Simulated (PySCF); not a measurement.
Run report: C21H26, excited-state calculation

- system: C21H26
- method: TDA CAM-B3LYP/6-31G*, vertical, gas phase, core orbitals frozen in the response, virtual orbitals cut by energy (PySCF 2.14.0)

The geometry comes from this level: GFN2-xTB.

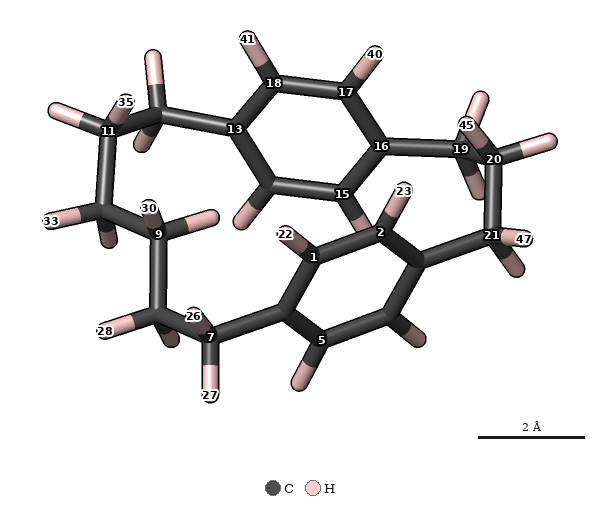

Figure 1. The structure (stick view, seen at a tilt; atoms are numbered from 1 in the order of the input).

Key numbers

- outcome: converged
- total energy: −815.404662 hartree
- HOMO: −7.13 eV
- LUMO: 1.30 eV
- dipole moment: 0.32 D
- mean polarisability: 194.68 a.u.
- vertical ionisation energy: 7.59 eV
- lowest singlet excitation: 5.36 eV
- hardware: 1 CPU thread, shared host
- wall time: 2 min
- peak memory: 0.77 GiB

Input
```
{"job": {"kind": "uv", "basis": "6-31G*", "grid": 1, "kgrid": 0, "vcut": 1.5, "nstates": 6, "ntriplets": 2, "tda": true, "delta": ["ip_vertical"], "pop": true, "xc": "CAM-B3LYP"}, "charge": 0, "multiplicity": 1}
C      2.352368    -0.573848     0.805080
C      2.412638     0.801991     0.908535
C      2.297044     1.604253    -0.219077
C      2.124520     0.989641    -1.451069
C      2.067287    -0.387137    -1.554841
C      2.180445    -1.189029    -0.427373
C      2.080278    -2.683014    -0.534466
C      0.646376    -3.120073    -0.856223
C     -0.349148    -2.580899     0.167039
C     -1.766800    -3.082064    -0.094155
C     -2.799540    -2.435877     0.833004
C     -3.388848    -1.132883     0.278826
C     -2.415858     0.008861     0.187140
C     -1.934179     0.460302    -1.033983
C     -1.139510     1.590830    -1.110853
C     -0.803308     2.306152     0.029604
C     -1.236526     1.818897     1.257581
C     -2.026690     0.689695     1.335090
C     -0.104153     3.635189    -0.057244
C      1.234945     3.720623     0.681765
C      2.394065     3.097766    -0.101367
H      2.447579    -1.181593     1.694006
H      2.561794     1.259161     1.877090
H      2.043650     1.596158    -2.342621
H      1.939153    -0.846768    -2.524759
H      2.386981    -3.138132     0.409627
H      2.750422    -3.044848    -1.318460
H      0.604246    -4.212134    -0.874775
H      0.367573    -2.756735    -1.847687
H     -0.041608    -2.890074     1.169513
H     -0.334326    -1.490308     0.135913
H     -2.036965    -2.881888    -1.133532
H     -1.786168    -4.166688     0.043139
H     -3.628901    -3.130333     0.987365
H     -2.342678    -2.245218     1.805987
H     -4.209478    -0.828556     0.935652
H     -3.811199    -1.331679    -0.708594
H     -2.208602    -0.060401    -1.941205
H     -0.805283     1.939910    -2.077994
H     -0.987422     2.354822     2.162801
H     -2.381040     0.350599     2.298563
H     -0.776073     4.384352     0.374516
H      0.048766     3.897774    -1.105980
H      1.469391     4.774376     0.854031
H      1.147731     3.236306     1.654776
H      2.428743     3.542573    -1.098405
H      3.328452     3.349692     0.409486
```

The first line tells a small driver script what to run in PySCF; the rest is the geometry in Å.

Run as:
```bash
OMP_NUM_THREADS=1 python <driver script> task.json out
```

The program's output
```
start: PBE on a coarse grid of 36224 points
cycle   1  E = -814.7261408822  dE =  2.627e+00  |g| = 9.956e-01  |ddm| = 6.697e+00
cycle   2  E = -814.4299975180  dE =  2.961e-01  |g| = 1.444e+00  |ddm| = 3.429e+00
cycle   3  E = -815.0151713732  dE = -5.852e-01  |g| = 1.374e-01  |ddm| = 2.315e+00
cycle   4  E = -815.0191669039  dE = -3.996e-03  |g| = 5.686e-02  |ddm| = 2.519e-01
cycle   5  E = -815.0198369831  dE = -6.701e-04  |g| = 2.200e-02  |ddm| = 7.180e-02
cycle   6  E = -815.0199414988  dE = -1.045e-04  |g| = 1.011e-02  |ddm| = 3.501e-02
cycle   7  E = -815.0199659936  dE = -2.449e-05  |g| = 3.662e-03  |ddm| = 1.472e-02
final grid: 153898 points
cycle   8  E = -815.4041867041  dE = -1.195e-02  |g| = 3.312e-02  |ddm| = 4.770e-01
cycle   9  E = -815.4045545345  dE = -3.678e-04  |g| = 1.936e-02  |ddm| = 1.075e-01
cycle  10  E = -815.4046459546  dE = -9.142e-05  |g| = 7.481e-03  |ddm| = 2.975e-02
cycle  11  E = -815.4046583955  dE = -1.244e-05  |g| = 3.719e-03  |ddm| = 1.434e-02
cycle  12  E = -815.4046631526  dE = -4.757e-06  |g| = 4.281e-04  |ddm| = 4.576e-03
cycle  13  E = -815.4046636178  dE = -4.652e-07  |g| = 1.359e-04  |ddm| = 6.489e-04
cycle  14  E = -815.4046622436  dE =  1.374e-06  |g| = 6.247e-05  |ddm| = 2.265e-04
converged SCF energy = -815.4046622436
Vertical ionisation energy (delta-SCF) = 7.5855 eV   <S^2> = 0.761

Static polarisability (au): isotropic 194.675, principal 151.378 182.975 249.673

Singlet excitations
state   eV       nm        f      main configurations
  1   5.3604    231.3   0.00182   H->L 0.45, H-2->L+1 0.18, H->L+1 0.11
  2   5.5603    223.0   0.00729   H-1->L 0.22, H->L+2 0.18, H-3->L+1 0.15
  3   6.0044    206.5   0.03742   H->L+1 0.61, H->L 0.18, H-2->L 0.10
  4   6.4427    192.4   0.15835   H-1->L+1 0.26, H-3->L 0.15, H->L+3 0.15
  5   6.6959    185.2   0.01035   H->L 0.29, H-2->L+1 0.26, H-1->L+2 0.11
  6   6.7879    182.7   0.02563   H-2->L 0.34, H-1->L 0.24, H->L+2 0.21

Triplet excitations (Tamm-Dancoff, eV): 4.0075 4.1084
```

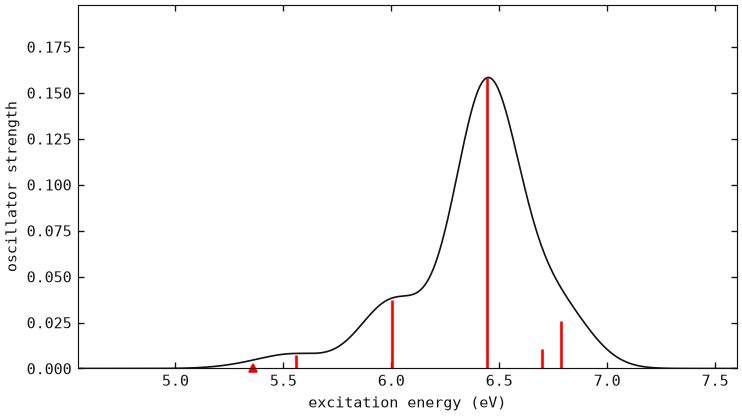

Figure 2. Computed excitations as sticks (degenerate states added up, dark ones marked on the axis), with a Gaussian envelope of 0.35 eV full width at half maximum, scaled to the tallest. Of the 6 states the lowest lies at 5.36 eV (f = 0.002); the strongest line is at 6.44 eV, or 192 nm (f = 0.158).

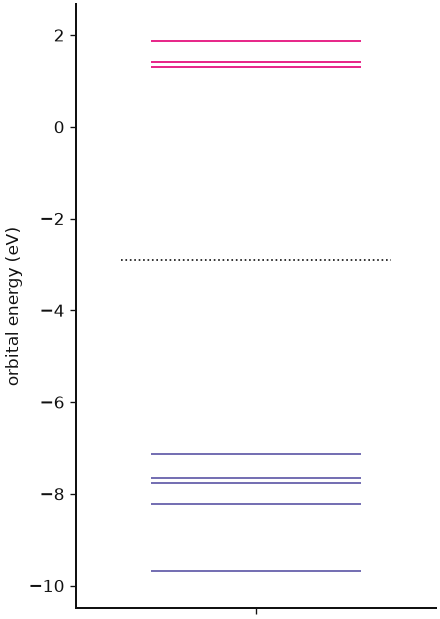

Figure 3. Orbital energies near the frontier; the dotted line parts filled from empty levels, and levels within 0.02 eV of each other stand side by side. Highest filled −7.13 eV, lowest empty 1.30 eV, 8.43 eV apart.

Hardware: one thread of Intel Xeon 6975P-C. The machine was shared with other jobs.
